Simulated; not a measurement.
# Geometry relaxation, with input and output: Si$_{2}$NH$_{8}$OF

- system: Si$_{2}$NH$_{8}$OF
- method: RKS PBE/def2-SVP

It belongs to a series of runs on one base structure; here: end point A relaxed. Figures and captions count atoms from 1; the log counts them from 0 in places.

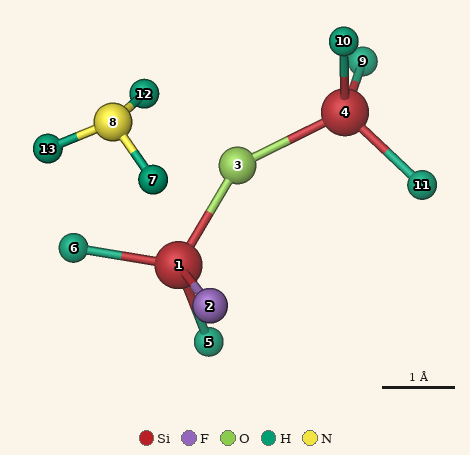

The starting structure (ball-and-stick view, seen at a tilt; atoms are numbered from 1 in the order of the input).

### Input file
```yaml
crystal:
  periodic: [false, false, false]
  atoms:
    - { symbol: Si, position_ang: [-0.204292, -0.034049, -1.478242] }
    - { symbol: F, position_ang: [1.180658, 0.885987, -1.449012] }
    - { symbol: O, position_ang: [-0.955659, 0.006943, 0.002534] }
    - { symbol: Si, position_ang: [-1.375655, 1.01499, 1.282454] }
    - { symbol: H, position_ang: [-1.08672, 0.633637, -2.491052] }
    - { symbol: H, position_ang: [0.10834, -1.441217, -1.859947] }
    - { symbol: H, position_ang: [2.119192, -0.405853, 0.040801] }
    - { symbol: "N", position_ang: [1.893191, -1.310152, 0.465723] }
    - { symbol: H, position_ang: [-2.77551, 0.67629, 1.702361] }
    - { symbol: H, position_ang: [-0.430717, 0.772408, 2.423949] }
    - { symbol: H, position_ang: [-1.303764, 2.45798, 0.864584] }
    - { symbol: H, position_ang: [0.918444, -1.257418, 0.790806] }
    - { symbol: H, position_ang: [1.912593, -1.999446, -0.29506] }
basis:
  gaussian: { orbitals: def2-SVP }
hamiltonian:
  xc: pbe
relax:
  f_tol: 0.03
  max_steps: 50
```

Hardware: 2 threads of Intel Xeon (Granite Rapids), 16 GiB of memory available, shared host.

Launch command:
```bash
dft run input.yaml --threads 2 --pin off --max-ram 3072MiB --backend cpu --events-out ev --progress --plain --runs-dir out
```

### What the program printed
```
The last accepted step is kept in [file] (removed where the run ends without a failure and the disk answers)
Engine: dft, x86_64-unknown-linux-gnu
Functional definition: PBE
  parameter kappa = 0.804
  parameter beta = 0.06672455060314922
  exchange = pbe_x(kappa = kappa, mu = beta*pi^2/3)
  correlation = pbe_c(beta = beta)
1319 factors; their error is unknown
mean field evaluation 1: about -22105.8938 eV, gradient 8.0e1 eV
mean field evaluation 2: about -22047.9484 eV, gradient 1.7e2 eV
mean field evaluation 4: about -22117.3960 eV, gradient 1.5e1 eV
mean field evaluation 8: about -22117.7780 eV, gradient 5.0e-2 eV
mean field evaluation 16: about -22117.6884 eV, gradient 3.9e-5 eV
mean field -22117.68843817 eV, -812.8100581950 hartree, gradient 3.9e-5 eV, S^2 0.000000; 0 other end points of the search recorded, 0 dependent functions left out
the calculation of the forces begins
reference -22117.68847983 eV, -812.8100597260 hartree; 30, 30 occupied and 88, 88 virtual orbitals, 1319 factors
relax step   1: F+E_penalty+E_count = -22117.68843817 eV  Δ(F+E_penalty+E_count) = +0.000e0 eV  max|allowed force component| = 4.462e-1 eV/Å  Δτ_max = 0.0000 Å  (27 SCF iters, accepted)
these checks for a lower state are left out or cut short: starts, cluster_reference, orbital_swaps, neighbouring_geometries, increment
1319 factors; their error is unknown
mean field -22117.73298186 eV, -812.8116951454 hartree, gradient 9.0e-6 eV, S^2 0.000000; 0 other end points of the search recorded, 0 dependent functions left out
[... from here on the field's lines of each further geometry are left out, up to the last ...]
relax step   2: F+E_penalty+E_count = -22117.73298186 eV  Δ(F+E_penalty+E_count) = -4.454e-2 eV  max|allowed force component| = 3.459e-1 eV/Å  Δτ_max = 0.1956 Å  (30 SCF iters, accepted)
relax step   3: F+E_penalty+E_count = -22117.51436101 eV  Δ(F+E_penalty+E_count) = +2.186e-1 eV  max|allowed force component| = 2.869e0 eV/Å  Δτ_max = 0.2000 Å  (37 SCF iters, rejected (line search))
relax step   4: F+E_penalty+E_count = -22117.74100464 eV  Δ(F+E_penalty+E_count) = -8.023e-3 eV  max|allowed force component| = 1.025e-1 eV/Å  Δτ_max = 0.0975 Å  (29 SCF iters, accepted)
relax step   5: F+E_penalty+E_count = -22117.74218337 eV  Δ(F+E_penalty+E_count) = -1.179e-3 eV  max|allowed force component| = 7.824e-2 eV/Å  Δτ_max = 0.0527 Å  (30 SCF iters, accepted)
relax step   6: F+E_penalty+E_count = -22117.74272248 eV  Δ(F+E_penalty+E_count) = -5.391e-4 eV  max|allowed force component| = 4.525e-2 eV/Å  Δτ_max = 0.0121 Å  (30 SCF iters, accepted)
relax step   7: F+E_penalty+E_count = -22117.74322056 eV  Δ(F+E_penalty+E_count) = -4.981e-4 eV  max|allowed force component| = 3.260e-2 eV/Å  Δτ_max = 0.0264 Å  (30 SCF iters, accepted)
relax step   8: F+E_penalty+E_count = -22117.74540872 eV  Δ(F+E_penalty+E_count) = -2.188e-3 eV  max|allowed force component| = 1.261e-2 eV/Å  Δτ_max = 0.0528 Å  (28 SCF iters, accepted)
relax step   9: F+E_penalty+E_count = -22117.74407680 eV  Δ(F+E_penalty+E_count) = +1.332e-3 eV  max|allowed force component| = 1.982e-1 eV/Å  Δτ_max = 0.1945 Å  (29 SCF iters, rejected (line search))
relax step  10: F+E_penalty+E_count = -22117.74751810 eV  Δ(F+E_penalty+E_count) = -2.109e-3 eV  max|allowed force component| = 5.605e-2 eV/Å  Δτ_max = 0.0949 Å  (30 SCF iters, accepted)
relax step  11: F+E_penalty+E_count = -22117.74886920 eV  Δ(F+E_penalty+E_count) = -1.351e-3 eV  max|allowed force component| = 7.940e-2 eV/Å  Δτ_max = 0.0750 Å  (29 SCF iters, accepted)
relax step  12: F+E_penalty+E_count = -22117.74994581 eV  Δ(F+E_penalty+E_count) = -1.077e-3 eV  max|allowed force component| = 8.594e-2 eV/Å  Δτ_max = 0.1186 Å  (29 SCF iters, accepted)
relax step  13: F+E_penalty+E_count = -22117.75067244 eV  Δ(F+E_penalty+E_count) = -7.266e-4 eV  max|allowed force component| = 8.728e-2 eV/Å  Δτ_max = 0.0510 Å  (29 SCF iters, accepted)
relax step  14: F+E_penalty+E_count = -22117.75185055 eV  Δ(F+E_penalty+E_count) = -1.178e-3 eV  max|allowed force component| = 5.642e-2 eV/Å  Δτ_max = 0.0260 Å  (29 SCF iters, accepted)
relax step  15: F+E_penalty+E_count = -22117.75271950 eV  Δ(F+E_penalty+E_count) = -8.690e-4 eV  max|allowed force component| = 2.747e-2 eV/Å  Δτ_max = 0.0565 Å  (30 SCF iters, accepted)
relax step  16: F+E_penalty+E_count = -22117.75358632 eV  Δ(F+E_penalty+E_count) = -8.668e-4 eV  max|allowed force component| = 6.029e-2 eV/Å  Δτ_max = 0.0973 Å  (28 SCF iters, accepted)
relax step  17: F+E_penalty+E_count = -22117.75402752 eV  Δ(F+E_penalty+E_count) = -4.412e-4 eV  max|allowed force component| = 7.968e-2 eV/Å  Δτ_max = 0.0661 Å  (29 SCF iters, accepted)
relax step  18: F+E_penalty+E_count = -22117.75462173 eV  Δ(F+E_penalty+E_count) = -5.942e-4 eV  max|allowed force component| = 5.150e-2 eV/Å  Δτ_max = 0.0293 Å  (30 SCF iters, accepted)
relax step  19: F+E_penalty+E_count = -22117.75542540 eV  Δ(F+E_penalty+E_count) = -8.037e-4 eV  max|allowed force component| = 2.648e-2 eV/Å  Δτ_max = 0.0722 Å  (29 SCF iters, accepted)
relax step  20: F+E_penalty+E_count = -22117.75561808 eV  Δ(F+E_penalty+E_count) = -1.927e-4 eV  max|allowed force component| = 5.071e-2 eV/Å  Δτ_max = 0.0904 Å  (29 SCF iters, accepted)
relax step  21: F+E_penalty+E_count = -22117.75588652 eV  Δ(F+E_penalty+E_count) = -2.684e-4 eV  max|allowed force component| = 4.257e-2 eV/Å  Δτ_max = 0.0309 Å  (30 SCF iters, accepted)
the calculation of the forces begins
reference -22117.75612995 eV, -812.8125458221 hartree; 30, 30 occupied and 88, 88 virtual orbitals, 1319 factors
relax step  22: F+E_penalty+E_count = -22117.75608710 eV  Δ(F+E_penalty+E_count) = -2.006e-4 eV  max|allowed force component| = 1.707e-2 eV/Å  Δτ_max = 0.0066 Å  (24 SCF iters, accepted)
```

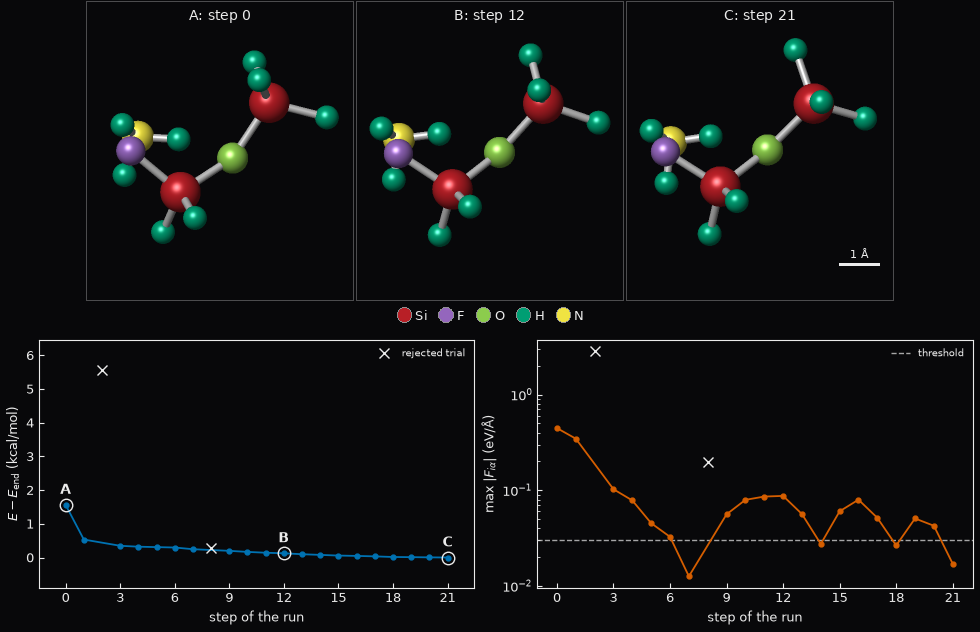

Frames of the relaxation (ball-and-stick view, seen at a tilt) above the curves, on which the letters mark them (the first geometry is step 0 here and step 1 in the log).

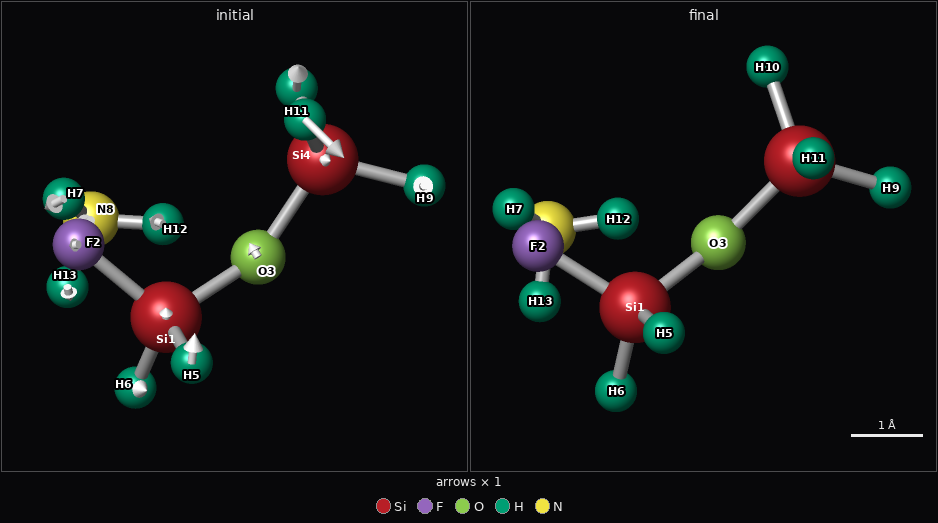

Before (left) and after (right) the relaxation, at one scale (ball-and-stick view, seen at a tilt). The white arrows give the displacements, at true length. The energy falls by 1.56 kcal/mol in 21 geometry steps. The largest force component goes from 0.45 to 0.017 eV/Å. The line search rejected the trial steps at points 2, 8 (counted from 0) and went back. H11 moves most after the best rigid fit: 0.82 Å. Largest moves by element: H 0.82 Å, N 0.38 Å, O 0.24 Å, F 0.18 Å, Si 0.18 Å. Among the contacts that change: Si1–F2 1.663 → 1.640 Å, H7–N8 1.024 → 1.029 Å, O3–Si4 1.682 → 1.687 Å. Among the angles that change: Si1–O3–Si4 143.7° → 140.3°, H7–N8–H12 107.1° → 104.9°. (Atoms are counted from 1 in the order of the input.)

```
1319 factors; their error is unknown
mean field -22117.75608710 eV, -812.8125442473 hartree, gradient 1.5e-5 eV, S^2 0.000000; 1 other end points of the search recorded, 0 dependent functions left out
the calculation of the forces begins
reference -22117.75612995 eV, -812.8125458221 hartree; 30, 30 occupied and 88, 88 virtual orbitals, 1319 factors
Total energy: -22117.75612995 eV, -812.8125458221 hartree
Atom 0 at    -0.181191     0.141971    -1.437941 Å, force     0.015292     0.003574     0.000078 eV/Å
Atom 1 at     1.328502     0.783046    -1.452551 Å, force    -0.013635    -0.004566     0.000085 eV/Å
Atom 2 at    -0.764231     0.098803     0.116335 Å, force    -0.008309     0.007925    -0.001191 eV/Å
Atom 3 at    -1.526083     1.095111     1.245025 Å, force    -0.002511     0.003103     0.010478 eV/Å
Atom 4 at    -1.031176     1.051041    -2.272542 Å, force     0.000984    -0.000522     0.001708 eV/Å
Atom 5 at    -0.116150    -1.249799    -1.971694 Å, force    -0.000453     0.001443     0.000556 eV/Å
Atom 6 at     2.408588    -0.763970     0.010289 Å, force    -0.006842    -0.010737     0.005893 eV/Å
Atom 7 at     2.089856    -1.633490     0.459604 Å, force    -0.003765     0.008516    -0.000268 eV/Å
Atom 8 at    -2.649264     0.319257     1.869677 Å, force     0.016472     0.011065    -0.008542 eV/Å
Atom 9 at    -0.533781     1.496507     2.298654 Å, force    -0.011517    -0.003351    -0.011994 eV/Å
Atom 10 at    -2.070072     2.323643     0.564095 Å, force     0.004200    -0.017068     0.007323 eV/Å
Atom 11 at     1.185058    -1.393674     0.887926 Å, force     0.009699    -0.000804    -0.004066 eV/Å
Atom 12 at     1.860044    -2.268346    -0.316978 Å, force     0.000383     0.001422    -0.000061 eV/Å
Dipole moment:    -0.504277     0.151929    -0.173867 e Å
```

### Trajectory as extended XYZ (Å, eV, eV/Å), 8 of the 22 frames kept, from step=1 to step=22
```
13
Properties=species:S:1:pos:R:3:forces:R:3 step=1 energy=-22117.68844
Si   -0.2043   -0.0340   -1.4782    0.1968   0.4383  -0.1455
F     1.1807    0.8860   -1.4490   -0.4462  -0.3065  -0.0105
O    -0.9557    0.0069    0.0025    0.0879  -0.0879  -0.0883
Si   -1.3757    1.0150    1.2825   -0.0510   0.0784   0.0490
H    -1.0867    0.6336   -2.4911    0.0269  -0.0158   0.0249
H     0.1083   -1.4412   -1.8599   -0.0202   0.0186  -0.0076
H     2.1192   -0.4059    0.0408    0.0125   0.0934   0.0024
N     1.8932   -1.3102    0.4657    0.0789  -0.2177   0.1980
H    -2.7755    0.6763    1.7024    0.0032  -0.0052  -0.0046
H    -0.4307    0.7724    2.4239    0.0066  -0.0012  -0.0052
H    -1.3038    2.4580    0.8646   -0.0022  -0.0038  -0.0038
H     0.9184   -1.2574    0.7908    0.1169   0.0080  -0.0238
H     1.9126   -1.9994   -0.2951   -0.0102   0.0014   0.0151
13
Properties=species:S:1:pos:R:3:forces:R:3 step=4 energy=-22117.74100
Si   -0.3060    0.0278   -1.5477    0.0168  -0.0480   0.0408
F     1.1156    0.8432   -1.4779    0.0166   0.0426  -0.0326
O    -1.0132    0.0320   -0.0487   -0.0160   0.0078   0.0250
Si   -1.4134    1.0274    1.2514    0.0115  -0.0221  -0.0097
H    -1.1722    0.7494   -2.5328    0.0160   0.0180   0.0007
H    -0.0299   -1.3843   -1.9461   -0.0314   0.0043  -0.0159
H     2.2849   -0.4829    0.1458   -0.0193  -0.0442  -0.0083
N     2.0614   -1.4012    0.5553   -0.0432  -0.0535  -0.0763
H    -2.8055    0.6837    1.6916   -0.0011   0.0011  -0.0033
H    -0.4461    0.7650    2.3704   -0.0062   0.0087  -0.0025
H    -1.3443    2.4763    0.8535   -0.0078  -0.0022  -0.0078
H     1.1096   -1.2987    0.9361    0.0433  -0.0083  -0.0127
H     1.9592   -2.0377   -0.2511    0.0209   0.0959   0.1025
13
Properties=species:S:1:pos:R:3:forces:R:3 step=7 energy=-22117.74322
Si   -0.3009    0.0334   -1.5475   -0.0073  -0.0202   0.0135
F     1.1226    0.8477   -1.4996    0.0326   0.0077  -0.0110
O    -0.9846    0.0296   -0.0386   -0.0168  -0.0132   0.0239
Si   -1.4123    1.0260    1.2507   -0.0018  -0.0016  -0.0061
H    -1.1753    0.7706   -2.5123   -0.0032   0.0157  -0.0116
H    -0.0451   -1.3773   -1.9627   -0.0059   0.0031  -0.0086
H     2.2466   -0.4836    0.1122   -0.0029  -0.0248   0.0072
N     2.0712   -1.3964    0.5554    0.0074   0.0062  -0.0203
H    -2.8068    0.6728    1.6754   -0.0014  -0.0052   0.0013
H    -0.4555    0.7794    2.3809   -0.0013   0.0070   0.0101
H    -1.3550    2.4726    0.8441   -0.0038   0.0069  -0.0053
H     1.1323   -1.3182    0.9688   -0.0073   0.0126   0.0048
H     1.9628   -2.0565   -0.2268    0.0117   0.0057   0.0022
13
Properties=species:S:1:pos:R:3:forces:R:3 step=10 energy=-22117.74752
Si   -0.2845    0.0439   -1.5162    0.0186   0.0115  -0.0095
F     1.1775    0.7930   -1.5264   -0.0501  -0.0257   0.0135
O    -0.9026    0.0200    0.0239    0.0020   0.0560   0.0269
Si   -1.4437    1.0415    1.2552    0.0233  -0.0177  -0.0214
H    -1.1684    0.8531   -2.4175    0.0152  -0.0162   0.0207
H    -0.1122   -1.3652   -1.9812   -0.0023   0.0286   0.0083
H     2.3153   -0.5401    0.0689   -0.0017  -0.0010   0.0016
N     2.0963   -1.4308    0.5356    0.0058   0.0015   0.0039
H    -2.8287    0.6146    1.6475    0.0213   0.0000   0.0022
H    -0.5114    0.9078    2.4274   -0.0350   0.0078  -0.0367
H    -1.4695    2.4723    0.7847    0.0024  -0.0344   0.0011
H     1.1533   -1.3009    0.9272    0.0064  -0.0023  -0.0072
H     1.9787   -2.1093   -0.2290   -0.0059  -0.0082  -0.0035
13
Properties=species:S:1:pos:R:3:forces:R:3 step=13 energy=-22117.75067
Si   -0.2471    0.0723   -1.4526    0.0545   0.0260   0.0026
F     1.2293    0.7910   -1.4895   -0.0564  -0.0261  -0.0014
O    -0.8226    0.0423    0.1049   -0.0462   0.0873   0.0490
Si   -1.5042    1.0838    1.2509    0.0698  -0.0670   0.0116
H    -1.1397    0.9130   -2.3143    0.0056  -0.0036   0.0056
H    -0.1140   -1.3302   -1.9449   -0.0048   0.0079   0.0031
H     2.4000   -0.6495   -0.0074   -0.0146  -0.0382   0.0114
N     2.1395   -1.5273    0.4643   -0.0295  -0.0012  -0.0331
H    -2.8377    0.5266    1.6635    0.0214   0.0346  -0.0324
H    -0.5938    1.1333    2.4480   -0.0348   0.0213  -0.0668
H    -1.6712    2.4667    0.6707   -0.0072  -0.0752   0.0250
H     1.2284   -1.3311    0.9029    0.0282  -0.0064  -0.0117
H     1.9333   -2.1908   -0.2966    0.0140   0.0408   0.0373
13
Properties=species:S:1:pos:R:3:forces:R:3 step=16 energy=-22117.75359
Si   -0.2227    0.1039   -1.4448   -0.0491  -0.0305  -0.0030
F     1.2646    0.7893   -1.4792    0.0603   0.0231  -0.0036
O    -0.7905    0.0649    0.1149    0.0023  -0.0091  -0.0077
Si   -1.5099    1.0856    1.2482   -0.0551   0.0536   0.0205
H    -1.1044    0.9746   -2.2865    0.0000   0.0024  -0.0029
H    -0.1223   -1.2940   -1.9557    0.0020  -0.0023  -0.0050
H     2.3970   -0.6958   -0.0017    0.0080  -0.0141   0.0080
N     2.1277   -1.5735    0.4645   -0.0324   0.0124  -0.0256
H    -2.7780    0.4401    1.7317    0.0462   0.0070   0.0006
H    -0.5604    1.2855    2.3943   -0.0187  -0.0086  -0.0137
H    -1.8342    2.4156    0.6164    0.0128  -0.0361   0.0153
H     1.2172   -1.3686    0.8999    0.0182  -0.0111  -0.0033
H     1.9161   -2.2276   -0.3022    0.0055   0.0132   0.0202
13
Properties=species:S:1:pos:R:3:forces:R:3 step=19 energy=-22117.75542
Si   -0.1957    0.1273   -1.4392    0.0179   0.0031   0.0089
F     1.3085    0.7815   -1.4624   -0.0178  -0.0052  -0.0026
O    -0.7717    0.0866    0.1182   -0.0062   0.0088  -0.0127
Si   -1.5219    1.0925    1.2463   -0.0038   0.0089   0.0192
H    -1.0565    1.0249   -2.2751    0.0029  -0.0011   0.0019
H    -0.1211   -1.2669   -1.9655   -0.0007   0.0033   0.0006
H     2.4102   -0.7412    0.0056   -0.0036  -0.0043   0.0049
N     2.1028   -1.6119    0.4602    0.0060   0.0087   0.0022
H    -2.6993    0.3575    1.8201    0.0249   0.0158  -0.0089
H    -0.5422    1.4217    2.3370   -0.0224  -0.0039  -0.0216
H    -1.9875    2.3606    0.5785    0.0059  -0.0265   0.0130
H     1.1964   -1.3802    0.8889   -0.0024   0.0028   0.0052
H     1.8780   -2.2524   -0.3128   -0.0010  -0.0105  -0.0100
13
Properties=species:S:1:pos:R:3:forces:R:3 step=22 energy=-22117.75609
Si   -0.1812    0.1420   -1.4379    0.0153   0.0036   0.0001
F     1.3285    0.7830   -1.4526   -0.0136  -0.0046   0.0001
O    -0.7642    0.0988    0.1163   -0.0083   0.0079  -0.0012
Si   -1.5261    1.0951    1.2450   -0.0025   0.0031   0.0105
H    -1.0312    1.0510   -2.2725    0.0010  -0.0005   0.0017
H    -0.1162   -1.2498   -1.9717   -0.0005   0.0014   0.0006
H     2.4086   -0.7640    0.0103   -0.0068  -0.0107   0.0059
N     2.0899   -1.6335    0.4596   -0.0038   0.0085  -0.0003
H    -2.6493    0.3193    1.8697    0.0165   0.0111  -0.0085
H    -0.5338    1.4965    2.2987   -0.0115  -0.0034  -0.0120
H    -2.0701    2.3236    0.5641    0.0042  -0.0171   0.0073
H     1.1851   -1.3937    0.8879    0.0097  -0.0008  -0.0041
H     1.8600   -2.2683   -0.3170    0.0004   0.0014  -0.0001
```

### Key numbers

| quantity | value |
| --- | --- |
| outcome | converged |
| total energy | −22117.7561 eV |
| mean-field energy | −22117.7561 eV |
| largest force (length of the vector) at the end | 0.022 eV/Å |
| wall time | 29 s (CPU time 55 s) |
| peak memory | 0.18 GiB |
